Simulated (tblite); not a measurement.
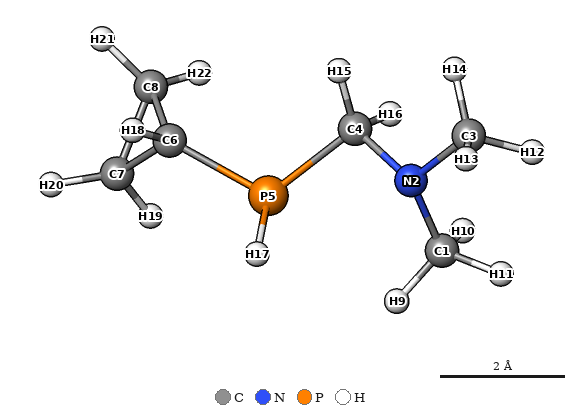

Starting structure of C₆H₁₄NP. Style: ball-and-stick. Shown at a tilt.

All numbers below come from GFN2-xTB geometry optimisation, gas phase (tblite).

```xyz
22

C    -2.1470   -1.3757    0.5021
N    -1.9676   -0.0784   -0.0888
C    -3.0805    0.7904   -0.0575
C    -0.7051    0.5635    0.2680
P     0.6311   -0.5672   -0.3087
C     2.1791    0.3035   -0.7985
C     3.4348   -0.4793   -0.4325
C     3.1486    0.8486    0.2317
H    -1.5661   -2.1664   -0.0035
H    -1.8681   -1.3355    1.5960
H    -3.2516   -1.6467    0.5119
H    -3.7971    0.4069    0.7203
H    -3.6190    0.6973   -1.0288
H    -2.7212    1.8145    0.1428
H    -0.6285    1.6054   -0.0456
H    -0.6743    0.5364    1.4048
H     0.1185   -1.1941   -1.5402
H     2.2456    0.7127   -1.8156
H     3.2614   -1.3390    0.2704
H     4.2551   -0.5810   -1.1496
H     3.8608    1.6479   -0.0775
H     2.8808    0.8557    1.2973
```

### Where does the relaxation end?

H12 moves most after the best rigid fit: 1.17 Å. By element the largest moves are H 1.17 Å, C 0.43 Å, P 0.38 Å, N 0.17 Å. Some distances before and after: P5–H17 1.474 → 1.401 Å, C1–H11 1.137 → 1.089 Å, C7–H19 1.124 → 1.080 Å, N2–C3 1.412 → 1.449 Å. Among the angles between lasting bonds that change: C4–P5–C6 113.7° → 97.1°, C4–P5–H17 105.7° → 94.1°, C6–P5–H17 105.7° → 95.5°. Among other motions, torsion angles change about N2–C3 by about 45°, C1–N2 by about 25°. The energy falls by 118.4 kJ/mol in 141 geometry steps. The run took 1.8 s on 1 thread of Intel(R) Xeon(R) Platinum 8259CL CPU @ 2.50GHz (shared host).

History of the run:

```tsv
step	E − E(0), kJ/mol
0	0.00
1	-29.39
2	-48.61
3	-58.69
4	-66.50
5	-71.69
6	-75.67
7	-78.39
8	-80.63
9	-82.41
10	-83.75
17	-91.48
24	-98.05
31	-107.56
38	-111.38
44	-113.00
51	-115.61
58	-116.82
65	-117.23
72	-117.35
79	-117.49
86	-117.55
93	-117.68
100	-117.90
107	-118.07
113	-118.11
120	-118.17
127	-118.28
134	-118.39
141	-118.44
```

Final geometry:

```xyz
22

C    -2.2524   -1.2984    0.7221
N    -1.9365   -0.2139   -0.1808
C    -2.9522    0.8183   -0.1457
C    -0.6194    0.3247    0.0745
P     0.6929   -0.9428   -0.3298
C     2.0666    0.2417   -0.6372
C     3.4785   -0.2712   -0.6352
C     2.9925    0.5591    0.5048
H    -1.4998   -2.0796    0.6071
H    -2.2699   -0.9794    1.7763
H    -3.2270   -1.7089    0.4621
H    -3.0419    1.2934    0.8444
H    -3.9129    0.3771   -0.4084
H    -2.7132    1.5862   -0.8806
H    -0.4670    1.2025   -0.5629
H    -0.4857    0.6407    1.1281
H     0.3106   -1.0572   -1.6722
H     1.8373    1.0507   -1.3250
H     3.6370   -1.3254   -0.4631
H     4.1771    0.1661   -1.3328
H     3.3553    1.5717    0.6031
H     2.8200    0.0641    1.4497
```

The end point in the same view:

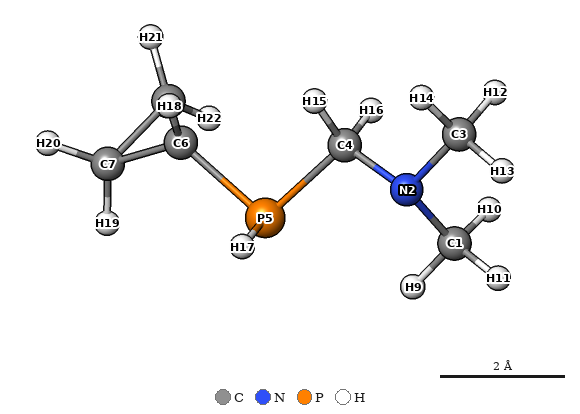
